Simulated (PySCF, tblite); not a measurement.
# NiN2H4 (triplet): changes of charge

What do calculations give for the changes of charge of NiN2H4 (triplet) (`[NH2][Ni][NH2]`)?

Programs: tblite 0.8.0 and PySCF 2.14.0, with routines of our own; each step states its level. All values are computed. Atoms count from 0.

## 1. The starting structure

7 atoms, charge 0, multiplicity 3; geometry from: start built from the parent or by distance geometry.

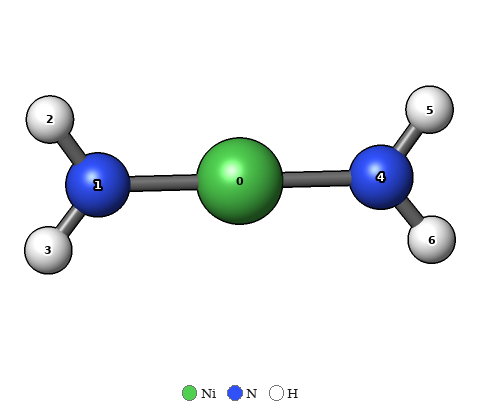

The starting geometry (nickel green, nitrogen blue, hydrogen white); sticks join atoms by distance alone.

## 2. Geometry optimisation with GFN2-xTB

What the job is given:

```
{"job": {"kind": "relax", "xc": "GFN2-xTB", "basis": "xTB"}, "charge": 0, "multiplicity": 3}
Ni     0.002100    -0.010600    -0.005200
N     -0.006600    -0.020600     1.771700
H      0.657800     0.497900     2.391000
H     -0.602600    -0.565700     2.384700
N     -0.021800     0.024800    -1.783400
H      0.603500     0.580700    -2.382700
H     -0.625700    -0.496700    -2.430100
```

Launch:

```console
$ OMP_NUM_THREADS=1 python redox_run.py task.json out
```

One launch serves the whole session: the jobs run in the order shown.

Standard output:

```text
step      E/eV     max force
  0    -341.82198    1.078
  1    -341.83988    0.185
  2    -341.84088    0.106
  3    -341.84205    0.092
  4    -341.84237    0.057
  5    -341.84247    0.036
  6    -341.84257    0.039
  7    -341.84271    0.054
  8    -341.84281    0.041
  9    -341.84286    0.022
 10    -341.84288    0.014
 11    -341.84289    0.020
 12    -341.84291    0.019
 13    -341.84292    0.015
 14    -341.84293    0.012
 15    -341.84294    0.014
 16    -341.84295    0.020
 17    -341.84297    0.021
 18    -341.84300    0.025
 19    -341.84303    0.021
 20    -341.84305    0.010
```

The steps of the relaxation:

| step | energy from step 0 (eV) | largest force (eV/Å) |
| --- | --- | --- |
| 0 | 0.0000 | 1.0775 |
| 1 | -0.0179 | 0.1851 |
| 2 | -0.0189 | 0.1064 |
| 3 | -0.0201 | 0.0921 |
| 4 | -0.0204 | 0.0573 |
| 5 | -0.0205 | 0.0356 |
| 6 | -0.0206 | 0.0389 |
| 7 | -0.0207 | 0.0544 |
| 8 | -0.0208 | 0.0406 |
| 9 | -0.0209 | 0.0220 |
| 10 | -0.0209 | 0.0145 |
| 11 | -0.0209 | 0.0204 |
| 12 | -0.0209 | 0.0187 |
| 13 | -0.0209 | 0.0146 |
| 14 | -0.0210 | 0.0116 |
| 15 | -0.0210 | 0.0136 |
| 16 | -0.0210 | 0.0200 |
| 17 | -0.0210 | 0.0209 |
| 18 | -0.0210 | 0.0249 |
| 19 | -0.0211 | 0.0215 |
| 20 | -0.0211 | 0.0098 |

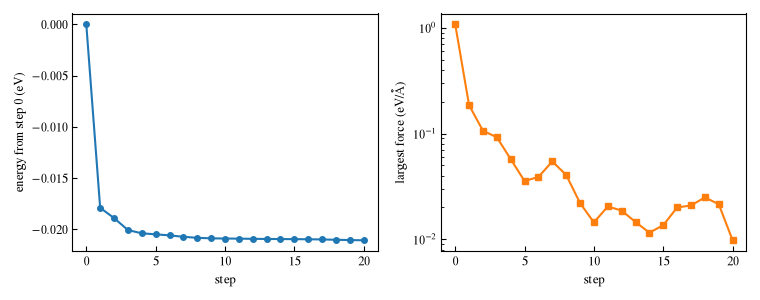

Energy and force, step by step.

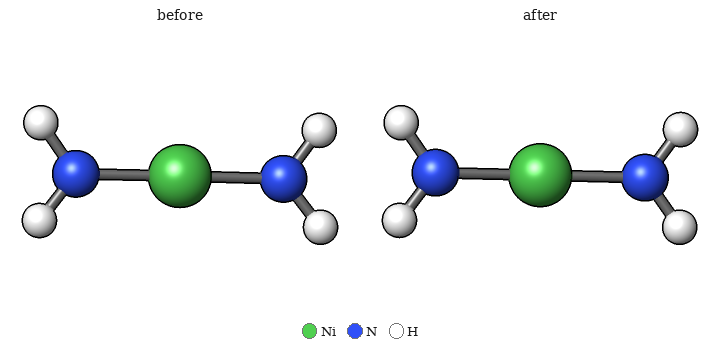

Before and after, at one scale.

Distances of close pairs at the start and the end, largest changes first:

| bond | before (Å) | after (Å) | change (Å) |
| --- | --- | --- | --- |
| N1–H2 | 1.046 | 1.021 | -0.025 |
| Ni0–N1 | 1.777 | 1.796 | +0.019 |
| Ni0–N4 | 1.779 | 1.795 | +0.016 |
| N4–H5 | 1.029 | 1.021 | -0.008 |
| N1–H3 | 1.014 | 1.021 | +0.007 |
| N4–H6 | 1.027 | 1.021 | -0.006 |

The end geometry stands in the next job.

## 3. Infrared spectrum with GFN2-xTB

What the job is given:

```
{"job": {"kind": "ir", "xc": "GFN2-xTB", "basis": "xTB"}, "charge": 0, "multiplicity": 3}
Ni    -0.000749    -0.000092    -0.008100
N      0.010326    -0.028473     1.787201
H      0.642080     0.502089     2.388698
H     -0.606988    -0.573499     2.390205
N     -0.010708     0.029035    -1.802722
H      0.611283     0.577849    -2.397688
H     -0.638588    -0.497090    -2.411748
```

Standard output:

```text
mode    cm-1     km/mol
  1     131.1      1.56
  2     172.0     20.67
  3     313.7      0.00
  4     384.0      0.18
  5     398.9    595.08
  6     445.4    220.41
  7     456.4      0.21
  8     527.6      0.01
  9     553.0     97.60
 10    1434.1     13.74
 11    1450.5      0.01
 12    3308.0      0.06
 13    3314.0     10.89
 14    3336.1      0.09
 15    3339.2     23.56
ZPE 117.019  H(298)-E 135.474  G(298)-E 45.383 kJ/mol  S 302.17 J/(mol K)
```

Which atoms move in the most intense modes:

| cm⁻¹ | km/mol | atoms |
| --- | --- | --- |
| 131 | 1.6 | Ni0 35 %, N4 24 %, N1 24 % |
| 172 | 20.7 | Ni0 27 %, N1 15 %, N4 15 %, H5 11 % |
| 399 | 595.1 | H6 21 %, H2 20 %, H5 19 %, H3 19 % |
| 445 | 220.4 | N1 16 %, N4 16 %, H2 15 %, H5 15 % |
| 553 | 97.6 | Ni0 35 %, N4 27 %, N1 27 % |
| 1434 | 13.7 | H6 23 %, H5 23 %, H2 22 %, H3 22 % |
| 3314 | 10.9 | H5 27 %, H2 26 %, H6 25 %, H3 18 % |
| 3339 | 23.6 | H6 25 %, H5 25 %, H3 24 %, H2 18 % |

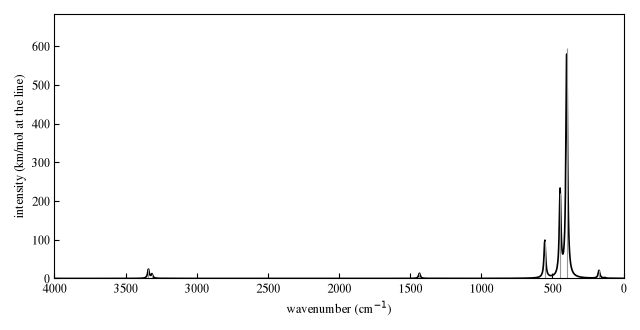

The infrared spectrum from these modes, unscaled. Lines are broadened to a width of 14 cm⁻¹ (Lorentzian).

## 4. Optimising the geometry at BP86-D3(BJ)/def2-SVP

The job, as its differences from that of step 3:

```diff
@@ -1,2 +1,2 @@
-{"job": {"kind": "ir", "xc": "GFN2-xTB", "basis": "xTB"}, "charge": 0, "multiplicity": 3}
+{"job": {"xc": "BP86", "basis": "def2-SVP", "d3": "d3bj", "grid": 1, "kind": "geom"}, "charge": 0, "multiplicity": 3}
 Ni    -0.000749    -0.000092    -0.008100
```

Standard output:

```text
step   0  E = -1620.18958150  max force = 0.007590
step   1  E = -1620.18971647  max force = 0.003003
step   2  E = -1620.18974060  max force = 0.000460
step   3  E = -1620.18974736  max force = 0.000764
step   4  E = -1620.18976479  max force = 0.000481
step   5  E = -1620.18976913  max force = 0.000444
step   6  E = -1620.18977486  max force = 0.000334
optimisation converged
```

Run time: 72 s. Hardware: 1 thread of Arm Neoverse V2, shared host.

Along the way:

| step | energy from step 0 (eV) | largest force component (eV/Å) |
| --- | --- | --- |
| 0 | 0.0000 | 0.3903 |
| 1 | -0.0037 | 0.1544 |
| 2 | -0.0043 | 0.0237 |
| 3 | -0.0045 | 0.0393 |
| 4 | -0.0050 | 0.0247 |
| 5 | -0.0051 | 0.0228 |
| 6 | -0.0053 | 0.0172 |

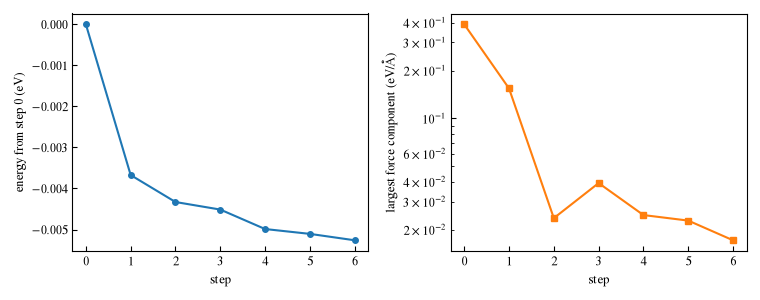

Energy and largest force along the relaxation.

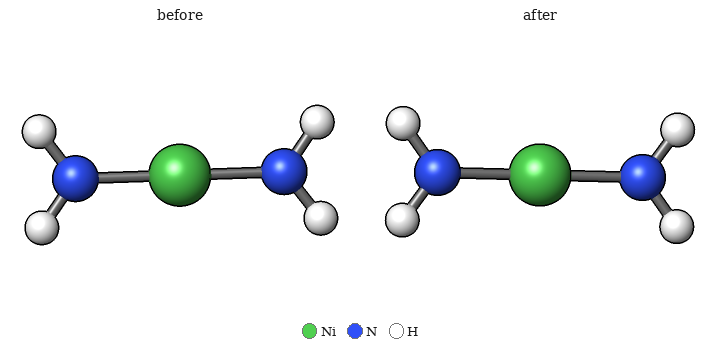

Before and after, at one scale.

Close pairs (by a distance rule), those that changed most:

| bond | before (Å) | after (Å) | change (Å) |
| --- | --- | --- | --- |
| Ni0–N1 | 1.796 | 1.789 | -0.007 |
| N1–H3 | 1.021 | 1.027 | +0.006 |
| N4–H6 | 1.021 | 1.027 | +0.006 |
| Ni0–N4 | 1.795 | 1.789 | -0.006 |
| N4–H5 | 1.021 | 1.027 | +0.006 |
| N1–H2 | 1.021 | 1.027 | +0.006 |

The final coordinates are the input of the step that follows.

| at the end point | value |
| --- | --- |
| point group (found at 0.08 Å tolerance) | D2h |
| rotational constants (GHz, main isotopes) | 182.0, 4.484, 4.376 |
| dipole moment (D) | 0.00 |
| ⟨S²⟩ | 2.003 |

## 5. Single point (NiN2H4 (triplet)): PBE0-D3(BJ)/ma-def2-SVP

Geometry: BP86-D3(BJ)/def2-SVP.

What the job is given:

```
{"job": {"kind": "sp", "xc": "PBE0", "basis": "ma-def2-SVP", "d3": "d3bj", "grid": 2}, "charge": 0, "multiplicity": 3}
Ni     0.001007     0.001825    -0.007781
N      0.041339    -0.227035     1.765829
H      0.728981     0.179404     2.411170
H     -0.626564    -0.774197     2.321698
N     -0.039442     0.230506    -1.781478
H      0.628354     0.776841    -2.338163
H     -0.727478    -0.177328    -2.425539
```

Standard output:

```text
coarse grid: 27568 points
cycle   1  E = -1593.8538952773  dE =  2.481e+01  |g| = 4.301e+00  |ddm| = 4.238e+01
cycle   2  E = -1575.2513459553  dE =  1.860e+01  |g| = 5.040e+00  |ddm| = 3.609e+01
cycle   3  E = -1615.0032983603  dE = -3.975e+01  |g| = 3.204e+00  |ddm| = 4.054e+01
cycle   4  E = -1618.9407344107  dE = -3.937e+00  |g| = 1.229e+00  |ddm| = 2.145e+00
cycle   5  E = -1619.0877074125  dE = -1.470e-01  |g| = 1.091e+00  |ddm| = 5.927e-01
cycle   6  E = -1619.3329319416  dE = -2.452e-01  |g| = 7.801e-01  |ddm| = 6.560e-01
cycle   7  E = -1619.4624998873  dE = -1.296e-01  |g| = 4.015e-01  |ddm| = 5.056e-01
cycle   8  E = -1619.5028405819  dE = -4.034e-02  |g| = 2.214e-01  |ddm| = 2.825e-01
cycle   9  E = -1619.5412901875  dE = -3.845e-02  |g| = 2.320e-01  |ddm| = 6.516e-01
cycle  10  E = -1619.5325905010  dE =  8.700e-03  |g| = 3.807e-01  |ddm| = 3.066e-01
cycle  11  E = -1619.5384883150  dE = -5.898e-03  |g| = 3.554e-01  |ddm| = 2.649e-02
cycle  12  E = -1619.5509883945  dE = -1.250e-02  |g| = 3.218e-01  |ddm| = 1.210e-01
cycle  13  E = -1619.5547021029  dE = -3.714e-03  |g| = 3.099e-01  |ddm| = 3.203e-02
cycle  14  E = -1619.5714266123  dE = -1.672e-02  |g| = 2.468e-01  |ddm| = 1.691e-01
cycle  15  E = -1619.5790176482  dE = -7.591e-03  |g| = 2.120e-01  |ddm| = 1.024e-01
cycle  16  E = -1619.5911989232  dE = -1.218e-02  |g| = 1.150e-01  |ddm| = 1.931e-01
cycle  17  E = -1619.5948227118  dE = -3.624e-03  |g| = 2.313e-02  |ddm| = 1.711e-01
cycle  18  E = -1619.5960421542  dE = -1.219e-03  |g| = 1.326e-02  |ddm| = 6.710e-02
cycle  19  E = -1619.5967319326  dE = -6.898e-04  |g| = 6.157e-03  |ddm| = 8.779e-02
cycle  20  E = -1619.5968045304  dE = -7.260e-05  |g| = 3.413e-03  |ddm| = 1.684e-02
cycle  21  E = -1619.5969476900  dE = -1.432e-04  |g| = 3.817e-03  |ddm| = 4.263e-02
cycle  22  E = -1619.5970621754  dE = -1.145e-04  |g| = 2.874e-03  |ddm| = 5.225e-02
cycle  23  E = -1619.5970996209  dE = -3.745e-05  |g| = 1.331e-03  |ddm| = 3.375e-02
cycle  24  E = -1619.5971051169  dE = -5.496e-06  |g| = 4.813e-04  |ddm| = 1.078e-02
final grid: 56512 points
cycle  25  E = -1619.5971187144  dE = -9.741e-08  |g| = 1.022e-03  |ddm| = 1.578e-03
cycle  26  E = -1619.5971172557  dE =  1.459e-06  |g| = 2.436e-03  |ddm| = 3.338e-03
cycle  27  E = -1619.5971192949  dE = -2.039e-06  |g| = 3.660e-04  |ddm| = 2.479e-03
cycle  28  E = -1619.5971193865  dE = -9.161e-08  |g| = 2.182e-04  |ddm| = 3.432e-04
cycle  29  E = -1619.5971197567  dE = -3.701e-07  |g| = 1.783e-04  |ddm| = 1.795e-03
cycle  30  E = -1619.5971201097  dE = -3.530e-07  |g| = 1.177e-04  |ddm| = 2.211e-03
cycle  31  E = -1619.5971203620  dE = -2.523e-07  |g| = 8.922e-05  |ddm| = 2.229e-03
cycle  32  E = -1619.5971205206  dE = -1.587e-07  |g| = 6.938e-05  |ddm| = 1.981e-03
cycle  33  E = -1619.5971205952  dE = -7.457e-08  |g| = 6.273e-05  |ddm| = 8.246e-04
cycle  34  E = -1619.5971206895  dE = -9.427e-08  |g| = 5.821e-05  |ddm| = 1.093e-03
cycle  35  E = -1619.5971209809  dE = -2.915e-07  |g| = 5.348e-05  |ddm| = 4.195e-03
cycle  36  E = -1619.5971211760  dE = -1.950e-07  |g| = 2.972e-05  |ddm| = 4.854e-03
cycle  37  E = -1619.5971212080  dE = -3.202e-08  |g| = 2.458e-05  |ddm| = 1.635e-03
cycle  38  E = -1619.5971212213  dE = -1.331e-08  |g| = 1.400e-05  |ddm| = 1.248e-03
cycle  39  E = -1619.5971212235  dE = -2.174e-09  |g| = 1.017e-05  |ddm| = 3.474e-04
converged SCF energy = -1619.5971212235
```

It took 51 s on 1 thread of Arm Neoverse V2, shared host.

Orbitals, density, ELF and potential are computed afterwards from the orbital file.

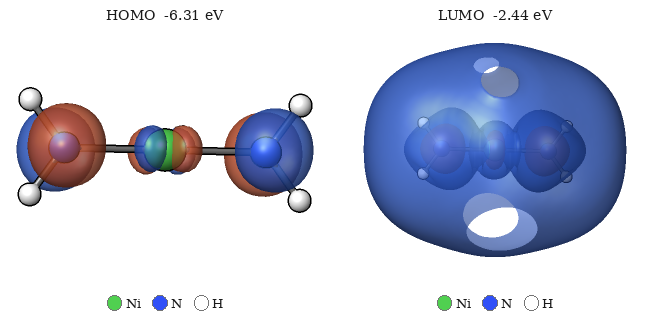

PBE0/ma-def2-SVP orbitals (alpha spin) near the gap, drawn at the value that encloses 70 % of each; the two colours are the two signs. The LUMO is diffuse and is cut off by the edge of the grid.

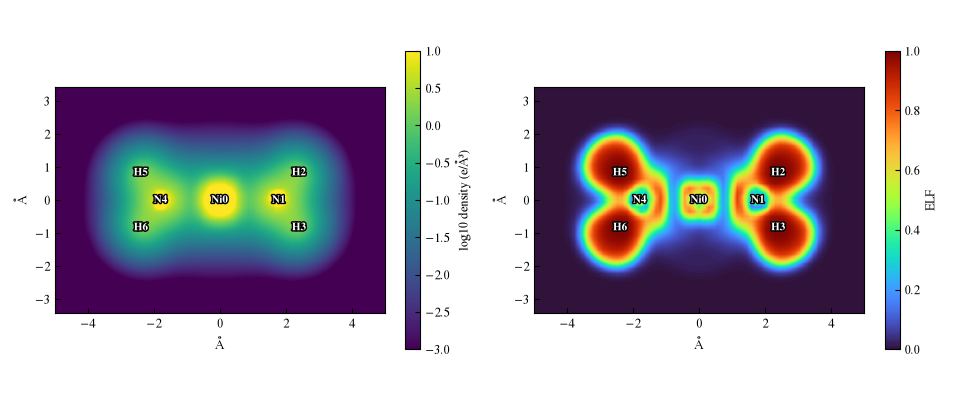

Density (left) and ELF (right) in a plane through or near 7 of the atoms.

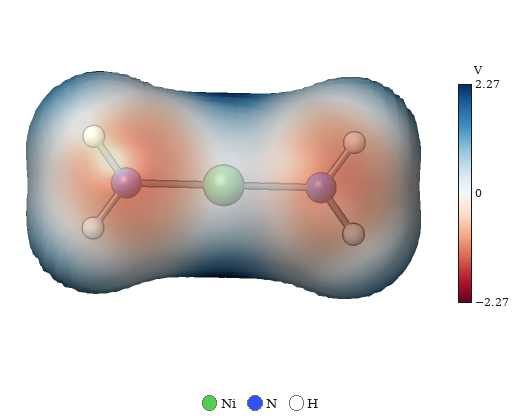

The potential that a unit positive charge feels on the 0.002 e/bohr³ surface, from -1.20 V near N1 to 2.27 V near Ni0.

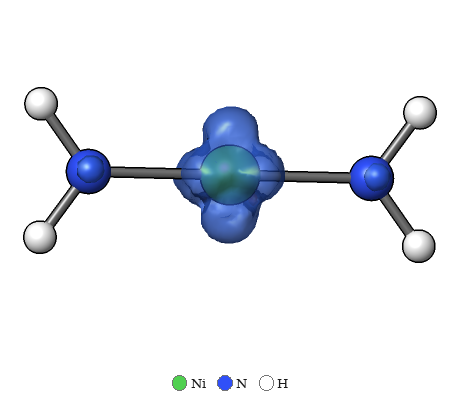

Spin density at ±0.3 e/Å³ (alpha excess blue, beta excess red).

## 6. Single point (NiN2H4+ (doublet)): PBE0-D3(BJ)/ma-def2-SVP

Geometry: BP86-D3(BJ)/def2-SVP, that of another charge or spin state.

The job, as its differences from that of step 5:

```diff
@@ -1,2 +1,2 @@
-{"job": {"kind": "sp", "xc": "PBE0", "basis": "ma-def2-SVP", "d3": "d3bj", "grid": 2}, "charge": 0, "multiplicity": 3}
+{"job": {"kind": "sp", "xc": "PBE0", "basis": "ma-def2-SVP", "d3": "d3bj", "grid": 2}, "charge": 1, "multiplicity": 2}
 Ni     0.001007     0.001825    -0.007781
```

Standard output:

```text
final grid: 56512 points
cycle   1  E = -1619.2951576103  dE =  6.496e-06  |g| = 4.755e-03  |ddm| = 4.485e-03
cycle   2  E = -1619.2950427464  dE =  1.149e-04  |g| = 1.973e-02  |ddm| = 1.799e-02
cycle   3  E = -1619.2951650877  dE = -1.223e-04  |g| = 4.409e-04  |ddm| = 1.440e-02
cycle   4  E = -1619.2951652390  dE = -1.513e-07  |g| = 2.215e-04  |ddm| = 4.882e-04
cycle   5  E = -1619.2951663848  dE = -1.146e-06  |g| = 1.385e-04  |ddm| = 6.574e-03
cycle   6  E = -1619.2951666107  dE = -2.259e-07  |g| = 6.923e-05  |ddm| = 3.227e-03
cycle   7  E = -1619.2951666402  dE = -2.945e-08  |g| = 4.721e-05  |ddm| = 9.473e-04
cycle   8  E = -1619.2951666542  dE = -1.403e-08  |g| = 4.502e-05  |ddm| = 3.854e-04
cycle   9  E = -1619.2951666691  dE = -1.485e-08  |g| = 2.672e-05  |ddm| = 3.865e-04
cycle  10  E = -1619.2951666830  dE = -1.391e-08  |g| = 2.153e-05  |ddm| = 4.631e-04
cycle  11  E = -1619.2951666914  dE = -8.451e-09  |g| = 2.031e-05  |ddm| = 2.987e-04
converged SCF energy = -1619.2951666914
```

Run time: 87 s. Hardware: 1 thread of Arm Neoverse V2, shared host; peak memory 0.62 GiB.

[end of part 1 of 4]
